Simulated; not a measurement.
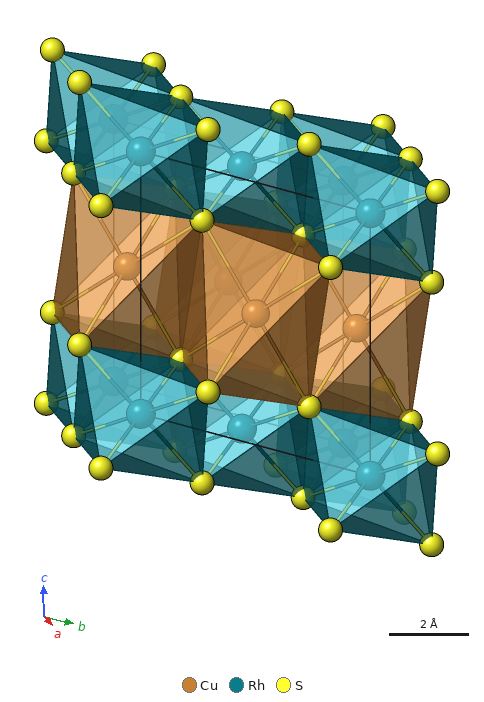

*The input geometry (polyhedral view of the reduced cell, seen slightly off an axis; polyhedra are completed across the faces of the cell). An atom can appear more than once, as a periodic image.*

## CuRhS2: single-point calculation (part 1 of 3)

The run: single-point calculation of CuRhS2 (R-3m, 8 atoms in the cell). Method and program: DFT PBE+U, scalar-relativistic, plane waves, PAW, Ueff = 6 eV on Rh atom 2 d; Ueff = 6 eV on Rh atom 6 d, spin-polarised.

The structure was built on a prototype by a generator; it need not be a known phase. It belongs to a series of runs on one base structure; here: natural orbitals of the symmetric run, filled by rank. Figures and captions count atoms from 1; the log counts them from 0 in places.

The input
```yaml
crystal:
  lattice:
    - [1.80754737, 1.04358796, 6.56208672]
    - [-1.80754737, -1.04358796, 13.12417344]
    - [0.0, -4.17435184, 13.12417344]
  atoms:
    - { symbol: Cu, position: [0.5, 0.5, 0.0] }
    - { symbol: Rh, position: [0.0, 0.0, 0.0], spin: 4.0 }
    - { symbol: S, position: [0.2667, 0.2667, 0.0] }
    - { symbol: S, position: [0.7333, 0.7333, 0.0] }
    - { symbol: Cu, position: [0.5, 0.5, 0.5] }
    - { symbol: Rh, position: [0.0, 0.0, 0.5], spin: -4.0 }
    - { symbol: S, position: [0.2667, 0.2667, 0.5] }
    - { symbol: S, position: [0.7333, 0.7333, 0.5] }
basis:
  ecutwfc: 420
  ecutrho_ratio: 4
kpoints:
  mp_grid: { grid: [6, 6, 6] }
hamiltonian:
  xc: pbe
  hubbard:
    sites:
      - { site: 1, l: d, u_eff: 6.0, starting_ns: [{ spin: up, occupation_matrix: s1up }, { spin: down, occupation_matrix: s1down }] }
      - { site: 5, l: d, u_eff: 6.0, starting_ns: [{ spin: up, occupation_matrix: s5up }, { spin: down, occupation_matrix: s5down }] }
    occupation_matrices:
      s1up:
        matrix:
          - [0.97, 0.0, 0.0, 0.0, 0.0]
          - [0.0, 0.97, 0.0, 0.0, 0.0]
          - [0.0, 0.0, 0.97, 0.0, 0.0]
          - [0.0, 0.0, 0.0, 0.97, 0.0]
          - [0.0, 0.0, 0.0, 0.0, 0.97]
      s1down:
        matrix:
          - [0.96997, -0.00285, -0.0019, -0.0019, -0.0038]
          - [-0.00285, 0.02001, 1.0e-05, 1.0e-05, 1.0e-05]
          - [-0.0019, 1.0e-05, 0.02, 0.0, 1.0e-05]
          - [-0.0019, 1.0e-05, 0.0, 0.02, 1.0e-05]
          - [-0.0038, 1.0e-05, 1.0e-05, 1.0e-05, 0.02002]
      s5up:
        matrix:
          - [0.96997, -0.00285, -0.0019, -0.0019, -0.0038]
          - [-0.00285, 0.02001, 1.0e-05, 1.0e-05, 1.0e-05]
          - [-0.0019, 1.0e-05, 0.02, 0.0, 1.0e-05]
          - [-0.0019, 1.0e-05, 0.0, 0.02, 1.0e-05]
          - [-0.0038, 1.0e-05, 1.0e-05, 1.0e-05, 0.02002]
      s5down:
        matrix:
          - [0.97, 0.0, 0.0, 0.0, 0.0]
          - [0.0, 0.97, 0.0, 0.0, 0.0]
          - [0.0, 0.0, 0.97, 0.0, 0.0]
          - [0.0, 0.0, 0.0, 0.97, 0.0]
          - [0.0, 0.0, 0.0, 0.0, 0.97]
    ns_hold: { iters: 10 }
scf:
  occupations: { method: gaussian, width: 0.05 }
  lower_state_search: "off"
  max_iter: 150
output:
  forces: true
  stress: true
  eigenvalues: true
  populations: true
  hubbard: { sites: [{ site: 1, l: d }, { site: 5, l: d }] }
  write_density: true
  write_potential: true
  elf: true
  volumetric_format: npy
magnetization:
  spin_polarized: true
```

Hardware: 4 threads of Arm Neoverse N1, 16 GiB of memory available, shared host.

Launch command:
```bash
dft run input.yaml --threads 4 --pin off --max-ram 6144MiB --backend cpu --events-out ev --progress --plain --runs-dir out
```

Log
```
Warning: crystal.symmetry: narrowed to the stabiliser of the occupation matrices — unitary ops 4 → 2, anti-unitary 4 → 2; lowered by the specified shells (site 1, l: d), (site 5, l: d); largest admitted image defect 4.4e-16, smallest excluded 4.4e-4 — at a rounding scale rather than a splitting's, so precision (not physics) most likely lowered the group: (i) a fixed point transcribed at too few decimals — re-emit the block at full precision (to 7 decimals or more, rounded to nearest) from a symmetrised source (a converged report's `n_mat` / `n_mat_spinor`) (of a frozen-density pass: in the run whose state it reads); (ii) an ideal-frame block (an integer orbital projector, an idealised texture) on a cell whose axes stand turned off the Cartesian frame, by the skew part of `crystal.lattice` components quoted to fewer than ~8 significant digits (a pasted vc-relax cell, a converted CIF) or by a rigid turn of the whole cell — no re-emission of the block helps: idealise the lattice (type its vectors, and each `position_ang` with them, on the ideal axes at full precision, or, with the positions in fractional coordinates, give it by lengths and angles where the standard orientation, in which the cell is then laid, is the block's frame; more digits alone cure only the first) (of a frozen-density pass: in the run whose state it reads); (iii) or the lowering is deliberate and this small, and then it is physics — the group the occupation matrices admit
Cu: projections on atomic orbitals take those of the free atom [Ne] 3s2 3p6 3d10 4s1, of charge +0.00 (hamiltonian.pseudopotentials.projection_atoms); the dataset's partial waves leave at most 2.0e-6 of an orbital's norm unspanned inside its sphere
Rh: projections on atomic orbitals take those of the free atom [Ar 3d10] 4s2 4p6 4d8 5s1, of charge +0.00 (hamiltonian.pseudopotentials.projection_atoms); the dataset's partial waves leave at most 8.9e-6 of an orbital's norm unspanned inside its sphere
S: projections on atomic orbitals take those of the free atom [Ne] 3s2 3p4, of charge +0.00 (hamiltonian.pseudopotentials.projection_atoms); the dataset's partial waves leave at most 1.6e-7 of an orbital's norm unspanned inside its sphere
Engine: dft, aarch64-unknown-linux-gnu
Pseudopotentials: kind: paw
Pseudopotential: Cu, paw, valence charge 19, recommended cutoff 420 eV (normal), Cu.paw
Pseudopotential: Rh, paw, valence charge 17, recommended cutoff 420 eV (normal), Rh.paw
Pseudopotential: S, paw, valence charge 6, recommended cutoff 420 eV (normal), S.paw
Functional definition: PBE
  parameter kappa = 0.804
  parameter beta = 0.06672455060314922
  exchange = pbe_x(kappa = kappa, mu = beta*pi^2/3)
  correlation = pbe_c(beta = beta)
Crystal: 8 atoms, lattice volume = 148.540 Å³
Basis set: ecut = 420 eV, 2885 PW (Γ), exchange–correlation on 96×180×192 points (8 copies of the dense FFT grid, shifted against one another)
Bands: 63, of which v1, the nominal top of the filled ones, is band 48 counted from 1 (47 counted from 0)
Symmetry: 2 space group operations
k-points: 112 of 216
Non-local potential: Cu, projectors of the file, l = 0: 3, l = 1: 2, l = 2: 3, l = 3: 1
Non-local potential: Rh, projectors of the file, l = 0: 3, l = 1: 2, l = 2: 2, l = 3: 1
Non-local potential: S, projectors of the file, l = 0: 2, l = 1: 2, l = 2: 2
PAW form: soft (Blöchl's): semilocal exchange-correlation on the pseudo side does not see the compensation charge
PAW one-centre angular grid: Cu, 590 points (default); XC on 64 Gauss nodes
PAW one-centre angular grid: Rh, 590 points (default); XC on 64 Gauss nodes
PAW one-centre angular grid: S, 110 points (default); XC on 64 Gauss nodes
Initial density: superposition of atomic densities (chi_scale 0.1, normalization cell, long waves kept (reshape's long-wave potential 0.27 eV rms))
Starting moments: Σ|m| = 8 μB on 2 of 8 sites
Initial wavefunctions: pseudopotential atomic-orbital guess
Functional: x = pbe(κ = 0.804, μ = 0.2195149727645171), c = pbe(β = 0.06672455060314922)
```

The run behind this (8 atoms in its input) needed 2.1 min of wall time on 4 threads of Arm Neoverse N1. The machine was shared with other jobs. The program was a development build.
